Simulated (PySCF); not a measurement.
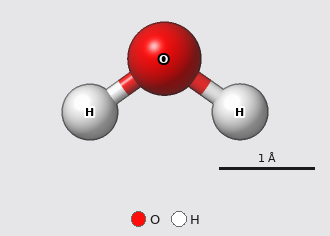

Figure 1. The input geometry (ball-and-stick view, seen on its broad side). Bond lengths as drawn: H–O 0.97 to 0.98 Å.

## Geometry relaxation of H2O

- system: H2O
- method: RKS PBE0-D4/def2-TZVP, density fitting (PySCF 2.14.0)

Input file
```python
import json, numpy as np
from pyscf import gto, scf, dft, mp, cc
EV, BOHR = 27.211386245988, 0.529177210903
mol = gto.M(atom="""
O 1.032353 0.102903 -0.474861
H 0.698867 0.222905 -1.384018
H 1.427045 -0.777480 -0.400837
""", basis="def2-tzvp", charge=0, spin=0, max_memory=7225, verbose=0)
def mean_field(mol, dm=None):
    mf = dft.RKS(mol, xc="pbe0").density_fit()
    mf.conv_tol = 1e-9; mf.grids.level = 4
    mf.kernel(dm0=dm)
    if not mf.converged: mf = mf.newton().run(mf.mo_coeff, mf.mo_occ)
    assert mf.converged
    return mf
def d4(mol):
    from pyscf.dispersion.dftd4 import DFTD4Dispersion
    real = gto.M(atom=[(mol.atom_pure_symbol(i), mol.atom_coord(i)) for i in range(3)], unit='B', charge=mol.charge, spin=None, basis='def2-svp', verbose=0)
    r = DFTD4Dispersion(real, xc="pbe0", atm=True).get_dispersion(grad=True); return r["energy"], r["gradient"]
def energy_and_gradient(mol, dm=None):
    mf = mean_field(mol, dm); e, g = d4(mol)
    return mf, (mf.e_tot + e) * EV, (mf.nuc_grad_method().kernel()[:3] + g) * EV / BOHR
out = {}
# rational-function steps on a BFGS-updated Hessian; the first Hessian (eV/A^2) comes from GFN2-xTB
H = np.load("h0.npy"); x = mol.atom_coords(unit="A").ravel(); dm = old = None; trust = 0.2; steps = []
for it in range(90):
    mol.set_geom_(x.reshape(-1, 3), unit="A"); mf, e, g = energy_and_gradient(mol, dm); g = g.ravel(); dm = mf.make_rdm1()
    print(f"relax step {it + 1}: E = {e:.6f} eV, largest force component {abs(g).max():.4f} eV/A", flush=True); steps.append([e, x.reshape(-1, 3).tolist(), (-g).reshape(-1, 3).tolist()])
    if abs(g).max() < 0.008: out['converged'] = True; break
    if old is not None:
        s, z = x - old[0], g - old[1]
        if s @ z > 1e-8: H = H + np.outer(z, z) / (s @ z) - np.outer(H @ s, H @ s) / (s @ H @ s)
        trust = max(0.03, trust / 2) if e > old[2] + 1e-4 else min(0.35, trust * 1.3)
    w, V = np.linalg.eigh(H); w = np.maximum(abs(w), 0.08); f = V.T @ g; M = np.diag(np.append(w, 0.0)); M[-1, :-1] = M[:-1, -1] = f
    dx = V @ (-f / (w - np.linalg.eigvalsh(M)[0])); big = np.linalg.norm(dx.reshape(-1, 3), axis=1).max(); dx *= min(1, trust / big)
    old = (x, g, e); x = x + dx
out.update(energy=e, forces=steps[-1][2], positions=steps[-1][1], steps=steps)
out['s2'] = mf.spin_square()[0]; out['nelec'] = mol.nelec
print(f"Total energy {out['energy']:.6f} eV, <S^2> {out['s2']:.4f}")
json.dump(out, open("out.json", "w"), default=float)
```

Hardware: 4 threads of Arm Neoverse V1, 23 GiB of memory available, shared host.

Launch command:
```bash
OMP_NUM_THREADS=4 python run.py
```

Output
```
relax step 1: E = -2078.318210 eV, largest force component 0.7765 eV/A
relax step 2: E = -2078.337646 eV, largest force component 0.1706 eV/A
relax step 3: E = -2078.337891 eV, largest force component 0.1140 eV/A
relax step 4: E = -2078.338009 eV, largest force component 0.0316 eV/A
relax step 5: E = -2078.338024 eV, largest force component 0.0081 eV/A
relax step 6: E = -2078.338025 eV, largest force component 0.0006 eV/A
```

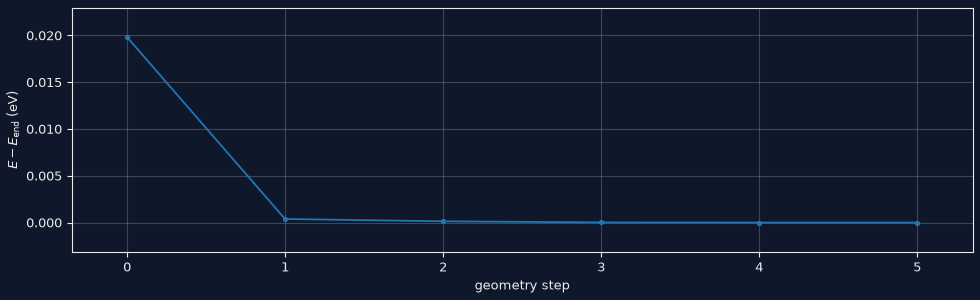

Figure 2. Progress of the relaxation, step by step (the first geometry is step 0 here and step 1 in the log).

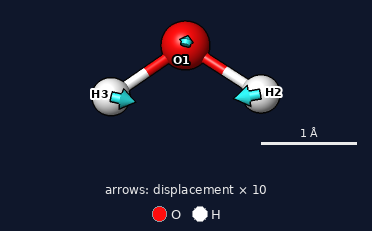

Figure 3. The starting structure with the displacements as teal arrows, magnified 10 times (ball-and-stick view, seen at a tilt). The two geometries are laid on each other by the best rigid fit. Over 5 geometry steps the energy falls by 0.020 eV. Largest force component: 0.78 eV/Å at the start, 0.00057 eV/Å at the end. H2 moves most after the best rigid fit: 0.030 Å. Largest moves by element: H 0.030 Å, O 0.012 Å. Distances before and after: O1–H2 0.976 → 0.960 Å, O1–H3 0.968 → 0.960 Å. Among the angles that change: H2–O1–H3 108.8° → 105.1°. (Atoms are counted from 1 in the order of the input.)

```
Total energy -2078.338025 eV, <S^2> 0.0000
```

Trajectory as extended XYZ (Å, eV, eV/Å), 6 frames, from step=1 to step=6
```
3
Properties=species:S:1:pos:R:3:forces:R:3 step=1 energy=-2078.31821
O     1.0324    0.1029   -0.4749   -0.1335  -0.0036  -0.4341
H     0.6989    0.2229   -1.3840    0.4109  -0.4011   0.7765
H     1.4270   -0.7775   -0.4008   -0.2774   0.4047  -0.3424
3
Properties=species:S:1:pos:R:3:forces:R:3 step=2 energy=-2078.33765
O     1.0300    0.1135   -0.4683    0.0402   0.0125   0.1463
H     0.7144    0.1987   -1.3669   -0.0689   0.0374  -0.1706
H     1.4138   -0.7637   -0.4246    0.0286  -0.0499   0.0242
3
Properties=species:S:1:pos:R:3:forces:R:3 step=3 energy=-2078.33789
O     1.0243    0.1217   -0.4756   -0.0478   0.0292  -0.1140
H     0.7175    0.1774   -1.3854    0.0348  -0.0029   0.1079
H     1.4161   -0.7504   -0.3992    0.0130  -0.0263   0.0061
3
Properties=species:S:1:pos:R:3:forces:R:3 step=4 energy=-2078.33801
O     1.0298    0.1136   -0.4686    0.0200  -0.0242   0.0316
H     0.7131    0.2000   -1.3697   -0.0074  -0.0017  -0.0260
H     1.4150   -0.7646   -0.4218   -0.0127   0.0259  -0.0057
3
Properties=species:S:1:pos:R:3:forces:R:3 step=5 energy=-2078.33802
O     1.0288    0.1149   -0.4698    0.0000   0.0055   0.0075
H     0.7140    0.1960   -1.3724   -0.0029   0.0009  -0.0081
H     1.4150   -0.7619   -0.4183    0.0029  -0.0065   0.0006
3
Properties=species:S:1:pos:R:3:forces:R:3 step=6 energy=-2078.33803
O     1.0286    0.1151   -0.4699   -0.0001  -0.0001  -0.0006
H     0.7140    0.1958   -1.3728    0.0001   0.0001   0.0004
H     1.4150   -0.7617   -0.4180    0.0000   0.0000   0.0001
```

Results in brief

| quantity | value |
| --- | --- |
| outcome | converged |
| total energy | −2078.3380 eV |
| largest force (length of the vector) at the end | 0.001 eV/Å |
| wall time | 3.5 s (CPU time 8.7 s) |
| peak memory | 0.42 GiB |
